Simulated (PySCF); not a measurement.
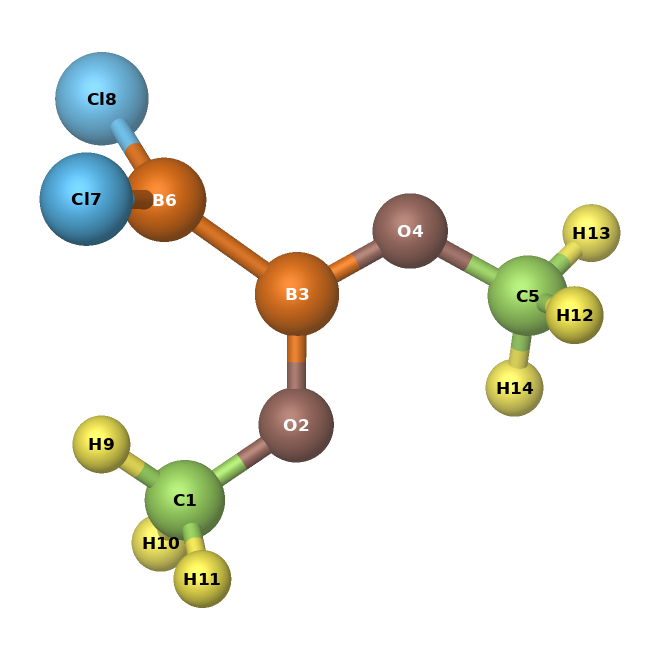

The computed structure is the end point of a PBE0-D3(BJ)/def2-SVP optimisation. No frequency run is at hand to confirm it as a minimum. Properties computed with B3LYP/pcJ-1 indirect spin-spin coupling, non-relativistic, gas phase (PySCF 2.14.0). Isotopes: 11B, 13C, 1H, 17O.

Give the spin–spin coupling constants of these pairs, with the number of bonds between them: B3/B6, B3/H14, B3/H10, C5/B6.

```
   pair  bonds apart  J (Hz)
 B3, B6            1   135.4
B3, H14            3     3.3
B3, H10            3     1.4
 C5, B6            3     4.0
```

Cost: the B3LYP/pcJ-1 indirect spin-spin coupling run behind this (14 atoms in its input) took 75 s of wall time on one thread of Intel Xeon Platinum 8488C, with a peak memory of 1.2 GiB. The host was shared, so the time is rough.
